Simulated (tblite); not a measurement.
C$_{4}$H$_{14}$GeSi: geometry relaxation

- system: C$_{4}$H$_{14}$GeSi
- method: GFN2-xTB geometry optimisation, gas phase (tblite 0.8.0)

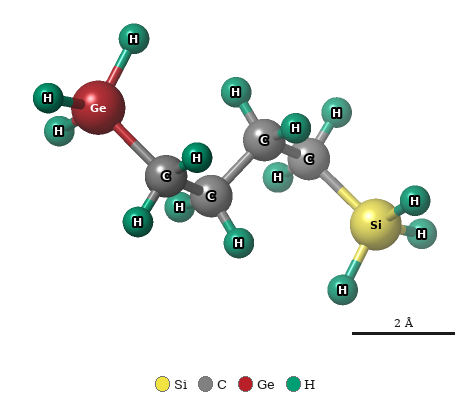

*The input geometry (ball-and-stick view, seen at a tilt). Sticks mark near contacts.*

Bond lengths as drawn: C–C 1.53 to 1.55 Å, C–Ge 1.96 Å, C–H 1.10 to 1.12 Å, C–Si 1.89 Å, Ge–H 1.54 to 1.55 Å and H–Si 1.47 Å.

Input:
```
{"job": {"xc": "GFN2-xTB", "basis": "xTB", "kind": "relax"}, "charge": 0, "multiplicity": 1}
Si     3.071500    -0.015800     0.227100
C      1.552700     1.090700     0.454000
C      0.271700     0.281700     0.653400
C     -0.241100    -0.322900    -0.675400
C     -1.541000    -1.122000    -0.471600
Ge    -3.084500     0.053500    -0.219900
H      2.971400    -0.734000    -1.051700
H      3.155100    -0.968300     1.342600
H      4.277400     0.819500     0.213800
H      1.463000     1.777400    -0.395700
H      1.731700     1.695000     1.372600
H     -0.512900     0.976600     1.045700
H      0.411800    -0.509500     1.421200
H     -0.390800     0.465200    -1.430000
H      0.524100    -1.020800    -1.058400
H     -1.732000    -1.722300    -1.379700
H     -1.452800    -1.813400     0.385300
H     -2.978400     0.771500     1.149800
H     -3.131600     1.102600    -1.354400
H     -4.370300    -0.793900    -0.231800
```

The first line tells a small driver script what to run in tblite; the rest is the geometry in Å.

Run on 1 CPU thread, shared host.

Run as:
```bash
OMP_NUM_THREADS=1 python <driver script> task.json out
```

The program's output:
```
step      E/eV     max force
  0    -526.16064    0.853
  1    -526.22161    0.563
  2    -526.26894    0.383
  3    -526.28489    0.285
  4    -526.29282    0.206
  5    -526.29689    0.160
  6    -526.30149    0.244
  7    -526.30527    0.207
  8    -526.30823    0.153
  9    -526.31023    0.118
 10    -526.31198    0.129
 11    -526.31350    0.142
 12    -526.31452    0.088
 13    -526.31504    0.043
 14    -526.31538    0.048
 15    -526.31574    0.059
 16    -526.31622    0.067
 17    -526.31681    0.069
 18    -526.31748    0.067
 19    -526.31826    0.064
 20    -526.31911    0.085
 21    -526.31991    0.071
 22    -526.32056    0.060
 23    -526.32108    0.054
 24    -526.32158    0.054
 25    -526.32206    0.055
 26    -526.32245    0.039
 27    -526.32245    0.039
 28    -526.32260    0.031
 29    -526.32289    0.025
 30    -526.32298    0.030
 31    -526.32330    0.033
 32    -526.32349    0.032
 33    -526.32369    0.037
 34    -526.32386    0.036
 35    -526.32404    0.030
 36    -526.32422    0.030
 37    -526.32438    0.024
 38    -526.32452    0.029
 39    -526.32465    0.032
 40    -526.32480    0.034
 41    -526.32501    0.041
 42    -526.32529    0.044
 43    -526.32562    0.046
 44    -526.32595    0.045
 45    -526.32626    0.048
 46    -526.32661    0.050
 47    -526.32704    0.052
 48    -526.32752    0.045
 49    -526.32796    0.044
 50    -526.32836    0.048
 51    -526.32887    0.054
 52    -526.32959    0.074
 53    -526.33051    0.085
 54    -526.33146    0.089
 55    -526.33230    0.064
 56    -526.33298    0.073
 57    -526.33345    0.053
 58    -526.33373    0.027
 59    -526.33387    0.025
 60    -526.33397    0.027
 61    -526.33411    0.036
 62    -526.33427    0.034
 63    -526.33445    0.033
 64    -526.33461    0.027
 65    -526.33471    0.026
 66    -526.33480    0.025
 67    -526.33494    0.036
 68    -526.33511    0.041
 69    -526.33528    0.030
 70    -526.33541    0.024
 71    -526.33552    0.030
 72    -526.33566    0.037
 73    -526.33583    0.040
 74    -526.33600    0.027
 75    -526.33611    0.020
 76    -526.33619    0.021
 77    -526.33630    0.030
 78    -526.33647    0.039
 79    -526.33668    0.034
 80    -526.33687    0.025
 81    -526.33698    0.028
 82    -526.33707    0.024
 83    -526.33715    0.024
 84    -526.33721    0.014
 85    -526.33725    0.013
 86    -526.33728    0.014
 87    -526.33732    0.018
 88    -526.33737    0.018
 89    -526.33739    0.009
 90    -526.33741    0.009
 91    -526.33742    0.008
 92    -526.33744    0.010
 93    -526.33746    0.008
 94    -526.33747    0.008
 95    -526.33748    0.008
 96    -526.33748    0.007
 97    -526.33749    0.006
 98    -526.33750    0.006
 99    -526.33751    0.007
100    -526.33751    0.007
101    -526.33752    0.007
102    -526.33753    0.006
103    -526.33754    0.005
104    -526.33754    0.005
105    -526.33755    0.004
106    -526.33755    0.003
```

Trajectory as extended XYZ (Å, eV, eV/Å), 5 of the 12 frames kept, from step=0 to step=106:
```
20
Properties=species:S:1:pos:R:3:forces:R:3 step=0 energy=-526.16064
Si    3.0715   -0.0158    0.2271    0.2650  -0.1380  -0.1480
C     1.5527    1.0907    0.4540    0.2340   0.0310   0.6170
C     0.2717    0.2817    0.6534   -0.7100   0.4160  -0.1890
C    -0.2411   -0.3229   -0.6754    0.2770  -0.5690   0.5720
C    -1.5410   -1.1220   -0.4716    0.2500  -0.0180  -0.2650
Ge   -3.0845    0.0535   -0.2199   -0.4140   0.3310   0.2760
H     2.9714   -0.7340   -1.0517    0.0780   0.0030   0.0980
H     3.1551   -0.9683    1.3426   -0.0130   0.0360  -0.0840
H     4.2774    0.8195    0.2138   -0.0350  -0.0350  -0.0080
H     1.4630    1.7774   -0.3957   -0.1580  -0.0720   0.2850
H     1.7317    1.6950    1.3726   -0.1910  -0.1680  -0.6000
H    -0.5129    0.9766    1.0457    0.3230  -0.4690  -0.2390
H     0.4118   -0.5095    1.4212   -0.0210   0.3840  -0.5440
H    -0.3908    0.4652   -1.4300    0.0330  -0.1830   0.3050
H     0.5241   -1.0208   -1.0584   -0.1340   0.3070   0.0680
H    -1.7320   -1.7223   -1.3797    0.1150   0.0750   0.3740
H    -1.4528   -1.8134    0.3853    0.0740   0.2290  -0.4260
H    -2.9784    0.7715    1.1498   -0.2410  -0.2090  -0.6240
H    -3.1316    1.1026   -1.3544   -0.0810  -0.3790   0.5170
H    -4.3703   -0.7939   -0.2318    0.3500   0.4260   0.0150
20
Properties=species:S:1:pos:R:3:forces:R:3 step=28 energy=-526.32260
Si    3.1012   -0.0213    0.2068   -0.0040   0.0050   0.0000
C     1.5628    1.0681    0.4697    0.0020  -0.0050  -0.0020
C     0.2475    0.3085    0.6295    0.0110   0.0110   0.0070
C    -0.2093   -0.3643   -0.6581    0.0140   0.0110   0.0150
C    -1.5322   -1.1018   -0.4813    0.0220  -0.0010  -0.0050
Ge   -3.1011    0.0579   -0.1783    0.0130  -0.0020  -0.0050
H     3.0657   -0.7384   -1.0696   -0.0170   0.0070  -0.0090
H     3.1860   -0.9917    1.3009    0.0020  -0.0070  -0.0020
H     4.2772    0.8501    0.2159    0.0150  -0.0020   0.0100
H     1.4632    1.7779   -0.3549   -0.0010  -0.0030   0.0110
H     1.7269    1.6671    1.3695   -0.0150   0.0010  -0.0170
H    -0.5358    1.0059    0.9510   -0.0040  -0.0080  -0.0060
H     0.3535   -0.4501    1.4098   -0.0030   0.0220   0.0150
H    -0.3131    0.3960   -1.4383   -0.0050  -0.0270  -0.0150
H     0.5583   -1.0720   -0.9844   -0.0120   0.0090  -0.0020
H    -1.7419   -1.6831   -1.3831    0.0070  -0.0200   0.0040
H    -1.4419   -1.8158    0.3400   -0.0190  -0.0120  -0.0080
H    -3.1227    0.7717    1.1359    0.0140  -0.0080   0.0050
H    -3.1914    1.0982   -1.2493   -0.0140   0.0240   0.0100
H    -4.3581   -0.7523   -0.2347   -0.0070   0.0050  -0.0070
20
Properties=species:S:1:pos:R:3:forces:R:3 step=57 energy=-526.33345
Si    3.0526   -0.0121    0.1834    0.0460  -0.0270  -0.0040
C     1.5341    1.1032    0.4475    0.0440   0.0020  -0.0090
C     0.2112    0.3615    0.6022    0.0030   0.0140  -0.0020
C    -0.1689   -0.4318   -0.6396   -0.0130  -0.0050  -0.0030
C    -1.5104   -1.1363   -0.4849   -0.0230  -0.0100   0.0110
Ge   -3.0443    0.0610   -0.1392   -0.0110  -0.0070   0.0030
H     3.0455   -0.6194   -1.1516    0.0110   0.0200   0.0210
H     3.0570   -1.0738    1.1951    0.0040   0.0250  -0.0190
H     4.2566    0.8135    0.3137   -0.0190  -0.0240   0.0090
H     1.4500    1.8055   -0.3842   -0.0040   0.0130  -0.0150
H     1.6988    1.7095    1.3409   -0.0070   0.0070   0.0130
H    -0.5853    1.0875    0.8050   -0.0280   0.0150   0.0060
H     0.2645   -0.3144    1.4596    0.0060  -0.0060   0.0010
H    -0.2111    0.2445   -1.4981    0.0060   0.0090   0.0020
H     0.6072   -1.1756   -0.8415   -0.0110   0.0010  -0.0180
H    -1.7252   -1.7038   -1.3937   -0.0090  -0.0020  -0.0010
H    -1.4496   -1.8614    0.3290   -0.0050  -0.0180   0.0150
H    -3.0863    0.6042    1.2543    0.0070   0.0050  -0.0010
H    -3.0706    1.2281   -1.0754    0.0180   0.0020   0.0090
H    -4.3311   -0.6794   -0.3255   -0.0150  -0.0130  -0.0200
20
Properties=species:S:1:pos:R:3:forces:R:3 step=77 energy=-526.33630
Si    3.0598   -0.0079    0.1824   -0.0130   0.0020  -0.0010
C     1.5370    1.1088    0.4284    0.0010   0.0020  -0.0020
C     0.2084    0.3734    0.5882    0.0160   0.0060   0.0110
C    -0.1791   -0.4408   -0.6388    0.0160   0.0140   0.0050
C    -1.5166   -1.1512   -0.4653    0.0050  -0.0040  -0.0090
Ge   -3.0436    0.0539   -0.1249   -0.0280   0.0110   0.0030
H     3.0858   -0.5731   -1.1686    0.0030  -0.0080  -0.0050
H     3.0309   -1.0908    1.1678   -0.0040  -0.0120   0.0010
H     4.2681    0.7969    0.3731   -0.0070   0.0070   0.0050
H     1.4572    1.8062   -0.4089   -0.0010  -0.0060   0.0030
H     1.6975    1.7208    1.3197   -0.0070   0.0020  -0.0140
H    -0.5858    1.1073    0.7797   -0.0010  -0.0190   0.0020
H     0.2597   -0.2894    1.4563   -0.0030   0.0030  -0.0010
H    -0.2329    0.2243   -1.5054   -0.0030   0.0070  -0.0010
H     0.5997   -1.1817   -0.8408    0.0040  -0.0050  -0.0020
H    -1.7371   -1.7199   -1.3714   -0.0050  -0.0190  -0.0150
H    -1.4497   -1.8766    0.3481    0.0110   0.0130   0.0150
H    -3.1159    0.5533    1.2841    0.0050   0.0080  -0.0090
H    -3.0082    1.2481   -1.0272    0.0000  -0.0020   0.0220
H    -4.3405   -0.6510   -0.3795    0.0090  -0.0020  -0.0080
20
Properties=species:S:1:pos:R:3:forces:R:3 step=106 energy=-526.33755
Si    3.0562   -0.0089    0.1832   -0.0010   0.0000   0.0000
C     1.5354    1.1138    0.4114   -0.0020   0.0000   0.0000
C     0.2117    0.3741    0.5838   -0.0010   0.0000   0.0010
C    -0.1804   -0.4400   -0.6415    0.0010   0.0020   0.0020
C    -1.5137   -1.1547   -0.4542    0.0030  -0.0010  -0.0010
Ge   -3.0426    0.0529   -0.1210   -0.0030   0.0000  -0.0010
H     3.1121   -0.5539   -1.1755    0.0000  -0.0010  -0.0010
H     2.9953   -1.1101    1.1474    0.0010  -0.0020   0.0000
H     4.2619    0.7875    0.4195    0.0010   0.0000   0.0010
H     1.4520    1.7956   -0.4379    0.0000   0.0000   0.0000
H     1.6941    1.7419    1.2911   -0.0010   0.0010  -0.0020
H    -0.5867    1.1012    0.7825    0.0010   0.0010   0.0010
H     0.2731   -0.2890    1.4510    0.0000   0.0000  -0.0010
H    -0.2450    0.2266   -1.5065    0.0010  -0.0010   0.0010
H     0.6001   -1.1773   -0.8509   -0.0020   0.0010   0.0000
H    -1.7354   -1.7428   -1.3480    0.0000   0.0000  -0.0020
H    -1.4381   -1.8621    0.3744    0.0000  -0.0010   0.0010
H    -3.1370    0.5212    1.2969    0.0000   0.0000   0.0010
H    -2.9811    1.2717   -0.9870    0.0000  -0.0010   0.0000
H    -4.3371   -0.6370   -0.4217    0.0010   0.0000   0.0000
```

Results in brief:

```json
{"quantity": "outcome", "value": "converged"}
{"quantity": "total energy", "value": "−526.3375 eV"}
{"quantity": "wall time", "value": "0.77 s"}
{"quantity": "peak memory", "value": "0.19 GiB"}
```

Hardware: one thread of Intel Xeon Platinum 8581C. The machine was shared with other jobs.
